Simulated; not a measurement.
# Rh/LiH/Pt under bias, part 6 of 6

What current flows through Rh/LiH/Pt, and is the curve linear and symmetric? The lower electrode is Rh fcc(111), the upper one Pt fcc(111); the barrier is LiH rock salt(111) (Li and Li faces). In the first transport cell, after relaxation, the nearest pair of electrode and barrier is Rh–Li at 2.45 Å, along the normal, at the lower face and Pt–Li at 2.42 Å, along the normal, at the upper one. All share a net of side 2.708 Å, which strains the lower electrode by +0.0 %, the upper one by -3.5 % and the barrier by -4.5 %, against typed lattice constants near PBE's. The first steps treat the bulk electrodes alone.

PBE DFT, plane waves, PAW files (the session's first sound run).

So far, transmission at the Fermi level (a spin, zone mean): step 6 (the open system: T(E)) 0.00512.

## Step 7: The same cell, other settings: scf.eigensolver.kind = "davidson"

This step: PBE DFT, plane waves, PAW files; current against voltage, self-consistent between two reservoirs; changed: scf.eigensolver.kind = "davidson".

System of this step: Rh/LiH/Pt. The cell holds 26 atoms: 11 Rh, 3 Li, 2 H and 10 Pt. Its edges and angles: a = 2.708 Å, b = 2.708 Å, c = 67.267 Å, α = 90.0°, β = 90.0°, γ = 120.0°. Regions: left electrode, 11 atoms (11 Rh); barrier, 5 atoms (3 Li and 2 H); right electrode, 10 atoms (10 Pt). Vacuum lies along c.

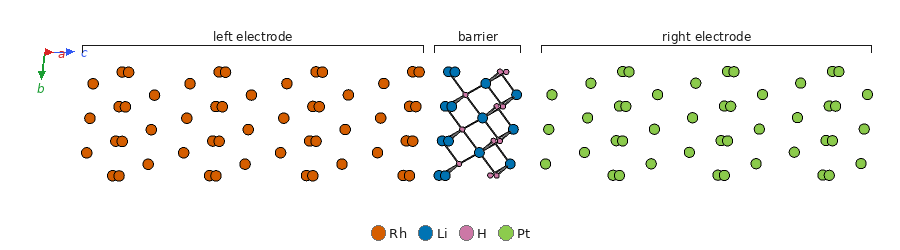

The cell of this step (rhodium orange, lithium blue, hydrogen pink, platinum green). Bonds to atoms that aren't drawn are left out. 1×3×1 cells are drawn. Some periodic images of atoms are drawn too.

It is meant to test whether the numerical route changes the result or only the time. Where the input is shown as a difference, that is against the step before, not the twin.

The input, input.yaml:

```yaml
crystal:
  lattice:
    - [2.708, 0.0, 0.0]
    - [-1.354, 2.3451967934, 0.0]
    - [0.0, 0.0, 67.2672502171]
  atoms:
    - { symbol: Rh, position: [0.66666667, 0.33333333, 0.1040625264] }
    - { symbol: Rh, position: [0.0, 0.0, 0.1369665775] }
    - { symbol: Rh, position: [0.33333333, 0.66666667, 0.1698706287] }
    - { symbol: Rh, position: [0.66666667, 0.33333333, 0.2027746798] }
    - { symbol: Rh, position: [0.0, 0.0, 0.235678731] }
    - { symbol: Rh, position: [0.33333333, 0.66666667, 0.2685827822] }
    - { symbol: Rh, position: [0.66666667, 0.33333333, 0.3014868333] }
    - { symbol: Rh, position: [0.0, 0.0, 0.3343908845] }
    - { symbol: Rh, position: [0.33333333, 0.66666667, 0.3672949356] }
    - { symbol: Rh, position: [0.66666667, 0.33333333, 0.4001989868] }
    - { symbol: Rh, position: [0.0, 0.0, 0.4328118079] }
    - { symbol: Li, position: [0.0, 0.0, 0.4692951818] }
    - { symbol: H, position: [0.33333333, 0.66666667, 0.4864800064] }
    - { symbol: Li, position: [0.66666667, 0.33333333, 0.5040061336] }
    - { symbol: H, position: [0.0, 0.0, 0.5215673971] }
    - { symbol: Li, position: [0.33333333, 0.66666667, 0.5386189989] }
    - { symbol: Pt, position: [0.33333333, 0.66666667, 0.5746347169] }
    - { symbol: Pt, position: [0.66666667, 0.33333333, 0.6110128517] }
    - { symbol: Pt, position: [0.0, 0.0, 0.6466284294] }
    - { symbol: Pt, position: [0.33333333, 0.66666667, 0.6822440072] }
    - { symbol: Pt, position: [0.66666667, 0.33333333, 0.7178595849] }
    - { symbol: Pt, position: [0.0, 0.0, 0.7534751627] }
    - { symbol: Pt, position: [0.33333333, 0.66666667, 0.7890907404] }
    - { symbol: Pt, position: [0.66666667, 0.33333333, 0.8247063181] }
    - { symbol: Pt, position: [0.0, 0.0, 0.8603218959] }
    - { symbol: Pt, position: [0.33333333, 0.66666667, 0.8959374736] }
kpoints:
  mp_grid: { grid: [12, 12, 1] }
scf:
  occupations: { method: fermi_dirac, width: 0.1 }
  max_iter: 150
  eigensolver: { kind: davidson }
hamiltonian:
  xc: pbe
output:
  current_voltage:
    bias: [0.2, 0.3, -0.2, -0.3]
    kmesh: [24, 24]
    leads: [[4, 5], [21, 22]]
    electrode_ends: [10, 16]
  write_potential: true
  write_density: true
  volumetric_format: npy
```

On the command line:

```bash
$ dft run input.yaml --threads 4 --pin off --max-ram 16384MiB --backend cpu --events-out ev --progress --plain --runs-dir out
```

Numbers of over 12 decimals in the logs are rounded to 6 here.

The program printed:

```text
[...]
Crystal: 26 atoms, lattice volume = 427.200 Å³
Basis set: ecut = 420 eV, 8439 PW (Γ)
Bands: 227, of which v1, the nominal top of the filled ones, is band 189 counted from 1 (188 counted from 0)
Symmetry: 6 space group operations
[...]
k-points: 19 of 144 (time reversal used)
[...]
SCF iter   1: F=—  HF=-196308.467405 eV  |F-HF|=—  |Δ(HF+E_count)|=         —  Δρ=1.73e-2  dr2=2.82e2  ethr=1.77e-3  ⟨swp⟩=8.1  Hψ=17340  notcnv=0
[...]
SCF iter  10: F=-196308.227647 eV  HF=-196308.227647 eV  |F-HF|=6.89e-8  |Δ(HF+E_count)|=   2.71e-9  Δρ=1.91e-6  dr2=7.35e-8  ethr=1.16e-10  ⟨swp⟩=3.9  Hψ=8382  notcnv=0  defer=2
SCF 1 converged in 10 iterations: F = -196308.227647 eV  dr2 = 7.35e-8
[...]
bias +0 V, iteration  1: dr2 3.10e-1 eV, mean Fermi level 15.4458 eV
bias +0 V, iteration  2: dr2 1.35e-2 eV, mean Fermi level 15.4381 eV
bias +0 V, iteration  3: dr2 2.00e-3 eV, mean Fermi level 15.4438 eV
bias +0 V, iteration  4: dr2 3.55e-4 eV, mean Fermi level 15.4454 eV
bias +0 V, iteration  5: dr2 1.33e-4 eV, mean Fermi level 15.4455 eV
bias +0 V, iteration  6: dr2 2.53e-5 eV, mean Fermi level 15.4458 eV
bias +0 V, iteration  7: dr2 4.98e-6 eV, mean Fermi level 15.4458 eV
bias +0 V, iteration  8: dr2 8.24e-7 eV, mean Fermi level 15.4458 eV
bias +0 V, iteration  9: dr2 1.44e-7 eV, mean Fermi level 15.4458 eV
bias +0 V, iteration 10: dr2 2.97e-8 eV, mean Fermi level 15.4458 eV
bias +0.2 V, iteration  1: dr2 2.99e2 eV, mean Fermi level 15.4408 eV
bias +0.2 V, iteration  2: dr2 2.56e1 eV, mean Fermi level 15.4449 eV
bias +0.2 V, iteration  3: dr2 2.22e-1 eV, mean Fermi level 15.4437 eV
bias +0.2 V, iteration  4: dr2 3.10e-3 eV, mean Fermi level 15.4440 eV
bias +0.2 V, iteration  5: dr2 1.27e-5 eV, mean Fermi level 15.4440 eV
bias +0.2 V, iteration  6: dr2 5.35e-6 eV, mean Fermi level 15.4439 eV
bias +0.2 V, iteration  7: dr2 1.77e-6 eV, mean Fermi level 15.4440 eV
bias +0.2 V, iteration  8: dr2 1.44e-7 eV, mean Fermi level 15.4440 eV
bias +0.2 V, iteration  9: dr2 1.48e-8 eV, mean Fermi level 15.4440 eV
bias +0.3 V, iteration  1: dr2 1.12e-4 eV, mean Fermi level 15.4430 eV
bias +0.3 V, iteration  2: dr2 3.69e-5 eV, mean Fermi level 15.4430 eV
bias +0.3 V, iteration  3: dr2 3.50e-6 eV, mean Fermi level 15.4430 eV
bias +0.3 V, iteration  4: dr2 6.35e-7 eV, mean Fermi level 15.4430 eV
bias +0.3 V, iteration  5: dr2 5.21e-8 eV, mean Fermi level 15.4429 eV
bias -0.2 V, iteration  1: dr2 2.13e-3 eV, mean Fermi level 15.4479 eV
bias -0.2 V, iteration  2: dr2 6.49e-4 eV, mean Fermi level 15.4471 eV
bias -0.2 V, iteration  3: dr2 7.22e-5 eV, mean Fermi level 15.4474 eV
bias -0.2 V, iteration  4: dr2 1.22e-5 eV, mean Fermi level 15.4475 eV
bias -0.2 V, iteration  5: dr2 8.80e-7 eV, mean Fermi level 15.4475 eV
bias -0.2 V, iteration  6: dr2 2.85e-6 eV, mean Fermi level 15.4475 eV
bias -0.2 V, iteration  7: dr2 4.98e-7 eV, mean Fermi level 15.4475 eV
bias -0.2 V, iteration  8: dr2 4.13e-7 eV, mean Fermi level 15.4475 eV
bias -0.2 V, iteration  9: dr2 7.76e-8 eV, mean Fermi level 15.4475 eV
bias -0.3 V, iteration  1: dr2 4.52e-5 eV, mean Fermi level 15.4484 eV
bias -0.3 V, iteration  2: dr2 2.21e-5 eV, mean Fermi level 15.4482 eV
bias -0.3 V, iteration  3: dr2 3.38e-6 eV, mean Fermi level 15.4482 eV
bias -0.3 V, iteration  4: dr2 4.56e-7 eV, mean Fermi level 15.4482 eV
bias -0.3 V, iteration  5: dr2 4.13e-8 eV, mean Fermi level 15.4482 eV
transmission: 302 of 2989 steps passed
transmission: 599 of 2989 steps passed
[...]
transmission: 2989 of 2989 steps passed
[...]
SCF converged after 10 iterations
Free energy (F): -196308.227647 eV
[...]
Internal energy: -196307.229365 eV  (E = F + TS)
E sigma→0 (E₀):  -196307.728506 eV
Entropy (-TS):   -0.998283 eV (-38.395 meV/atom)
Fermi energy:    15.441499 eV
[...]
--- Band table (eV; the first three rows and the last of 19) ---
  k-point 0: bands = [... 185 lower, 14.4737, 14.4737, 14.4853, 14.4853, 14.6053, 14.6053, 14.6649, 14.6649, ... 34 higher]
  k-point 1: bands = [... 185 lower, 14.4186, 14.4230, 14.4444, 14.5016, 14.5586, 14.5781, 14.5786, 14.6546, ... 34 higher]
  k-point 2: bands = [... 185 lower, 14.1747, 14.2980, 14.3544, 14.3688, 14.4234, 14.5840, 14.6083, 14.7582, ... 34 higher]
  k-point 18: bands = [... 185 lower, 15.4838, 15.5035, 15.5249, 15.6602, 15.6871, 15.7044, 15.8144, 15.8269, ... 34 higher]
--- Current–voltage curve ---
[...]
electrodes : end at 29.11 and 38.65 Å
  density    : 245 bands, filled at a thermal energy of 1.000e-1 eV; current at 300 K
[...]
-0.2    -8.8478e-8          -8.3421e-8           -8.8720e-8      8.9456e-10     -0.199          -9.76e-4           30.5   9
      -0.3    -1.2134e-7          -1.2314e-7           -1.2112e-7      8.1956e-10     -0.299          -1.50e-3           30.6   5
  At 0 V the conductance is 5.3798e-7 S, 8.4711e12 S/m².
```

Wall time 16 min (4 threads of Arm Neoverse V2, shared host); peak memory 3.3 GiB; 61 min of CPU time.

This step gave:

```yaml
free_energy: -196308.2276 eV
fermi_energy: 15.44 eV
```

Checks by voltage:

```csv
bias (V),current density (ampere/m²),current on every other mesh point (ampere),drop across the junction (V),electrons moved,electrons in bound states,"misfit, lower lead (eV)","misfit, upper lead (eV)",iterations
-0.3,-1.91e12,-1.23e-7,-0.2986,-0.001497,3.32e-5,0.02905,0.0306,5
-0.2,-1.39e12,-8.34e-8,-0.199,-9.76e-4,2.22e-5,0.02916,0.03052,9
0,0,0,0,0,0,0.02934,0.03036,10
0.2,1.71e12,1.24e-7,0.1994,8.98e-4,2.38e-5,0.02949,0.03043,9
0.3,2.65e12,2.00e-7,0.299,0.001318,3.54e-5,0.02954,0.03047,5
```

Cell area 6.351 Å^2. Current through one cell against bias:

```csv
bias (V),current through one cell (nA)
-0.300,-121
-0.200,-88.5
0.000,0
0.200,109
0.300,168
```

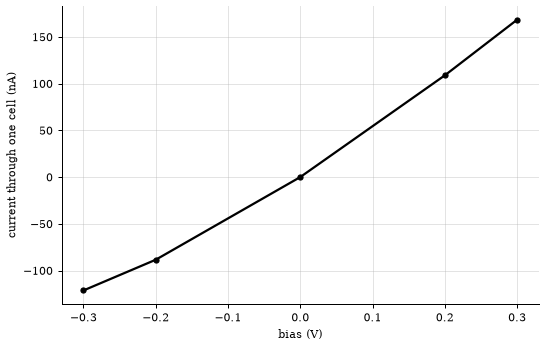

Current through one cell, plotted against bias.

Bias 0 V. Table of transmission and channels, zone mean by energy, zero at the mean Fermi level:

```csv
energy (eV),transmission,"channels, left","channels, right"
-0.259,0.00532,1.71,1.69
-0.233,0.00598,1.68,1.61
-0.207,0.00550,1.66,1.54
-0.181,0.00592,1.72,1.51
-0.155,0.00605,1.75,1.54
-0.129,0.00587,1.75,1.52
-0.103,0.00577,1.74,1.49
-0.078,0.00587,1.76,1.41
-0.052,0.00602,1.74,1.34
-0.026,0.00574,1.72,1.25
0.000,0.00638,1.74,1.16
0.026,0.00833,1.76,1.14
0.052,0.00913,1.81,1.10
0.078,0.00782,1.79,1.09
0.103,0.00607,1.86,1.07
0.129,0.00537,1.90,1.07
0.155,0.00562,1.92,1.03
0.181,0.00567,1.89,1.01
0.207,0.00582,1.92,0.979
0.233,0.00623,1.89,0.865
0.259,0.00677,1.91,0.865
```

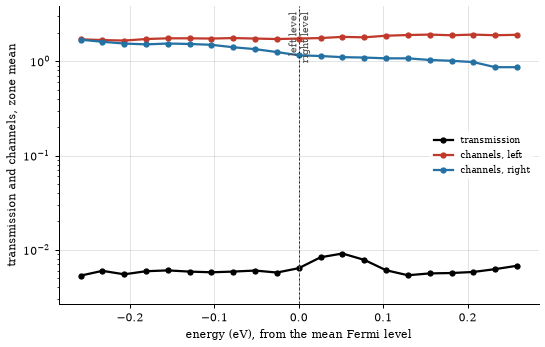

Transmission and channels, zone mean against energy.

Bias 0.3 V. The transmission and channels, zone mean by energy, zero at the mean Fermi level:

```csv
energy (eV),transmission,"channels, left","channels, right"
-0.414,0.00574,1.65,1.71
-0.388,0.0110,1.69,1.63
-0.310,0.00425,1.69,1.51
-0.233,0.00451,1.74,1.43
-0.181,0.00758,1.77,1.30
-0.129,0.00436,1.69,1.16
-0.078,0.00767,1.68,1.11
-0.052,0.00622,1.66,1.07
0.000,0.00761,1.75,1.05
0.052,0.00826,1.74,0.979
0.103,0.0120,1.75,0.865
0.129,0.00743,1.72,0.854
0.181,0.00811,1.76,0.875
0.233,0.00786,1.79,0.792
0.310,0.00670,1.91,0.615
0.414,0.00925,1.91,0.604
```

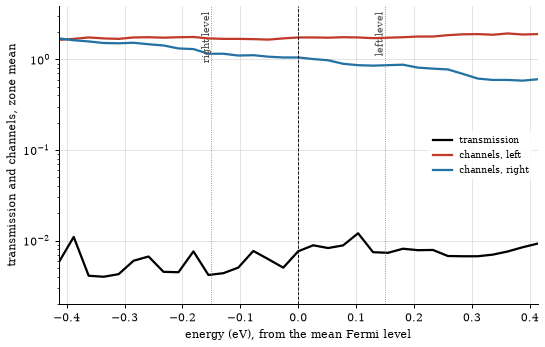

Transmission and channels, zone mean, plotted against energy.

Bias -0.3 V. The transmission and channels, zone mean by energy, zero at the mean Fermi level:

```csv
energy (eV),transmission,"channels, left","channels, right"
-0.414,0.00316,1.71,1.64
-0.336,0.00605,1.72,1.75
-0.310,0.00406,1.73,1.81
-0.233,0.00429,1.74,1.75
-0.129,0.00615,1.76,1.76
-0.103,0.00726,1.81,1.68
-0.052,0.00536,1.83,1.54
0.000,0.00419,1.92,1.56
0.052,0.00432,1.92,1.45
0.129,0.00508,1.90,1.25
0.233,0.00632,1.96,1.09
0.310,0.00878,1.86,1.01
0.336,0.0103,1.84,0.990
0.388,0.0108,1.77,0.865
0.414,0.00910,1.69,0.865
```

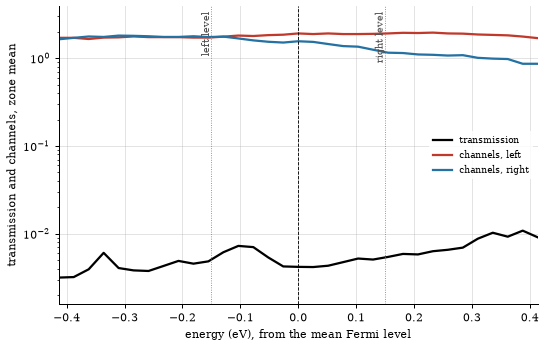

Transmission and channels, zone mean against energy.

Table of Hartree potential energy less that at 0 V, planar mean by z:

```csv
z (Å),0.2 V (eV),0.3 V (eV),-0.2 V (eV),-0.3 V (eV)
0,-0.00149,-0.00235,2.2e-4,3.3e-4
10,0.0981,0.147,-0.0982,-0.147
20,0.0979,0.147,-0.0977,-0.147
30,0.0975,0.146,-0.0979,-0.147
40,-0.100,-0.150,0.100,0.150
50,-0.102,-0.153,0.101,0.152
60,-0.102,-0.152,0.102,0.152
```

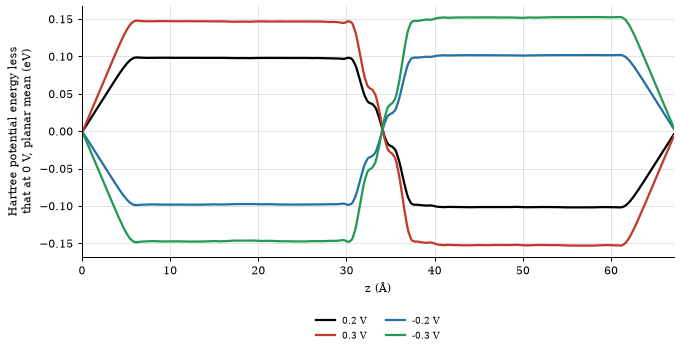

Hartree potential energy less that at 0 V, planar mean, plotted against z.

The zero-bias conductance is 8.5e12 S/m² against 8.5e12 S/m² in the twin: no change within 1 %.

## Step 8: Outcome

| Property | Result |
| --- | --- |
| conductance at zero bias | 8.5e12 S/m² |
| current density at -0.3 V | -1.9e12 A/m² |
| current density at -0.2 V | -1.4e12 A/m² |
| current density at +0.2 V | 1.7e12 A/m² |
| current density at +0.3 V | 2.7e12 A/m² |

What this shows: At 0.3 V the junction carries 2.7e12 A/m². Against the linear law (zero-bias conductance times bias) the currents are 0.75 (-0.3 V), 0.82 (-0.2 V), 1.0 (+0.2 V) and 1.0 (+0.3 V) times as large. At the Fermi level the layers of the barrier in the wide-window run (5 planes) hold from 0.0041 to 0.054 states an eV and atom. The forward current is 1.2 times the reverse one at ±0.2 V and 1.4 times the reverse one at ±0.3 V. On every other mesh point the current differs by up to 19 %, and the leads' misfit reaches 31 meV; ratios near 1 within such errors aren't resolved. Between 100 and 100 % of the bias drops across the junction. No spin-orbit coupling, phonons, disorder or image charges enter; the interfaces are ordered, one cell wide and lattice-matched by strain. Semilocal gaps are too small, which can bring a band edge of the barrier nearer to the Fermi level than it is.

[Logs are printed without paths, hosts, clocks, repeated set-up lines and the standing remarks that a program may print on its own settings, such as how far it seeks lower states.]

[Hosts, paths, dates, database ids (printed as entryN), source tags and the programs' standing remarks are cut or masked in the printed files.]
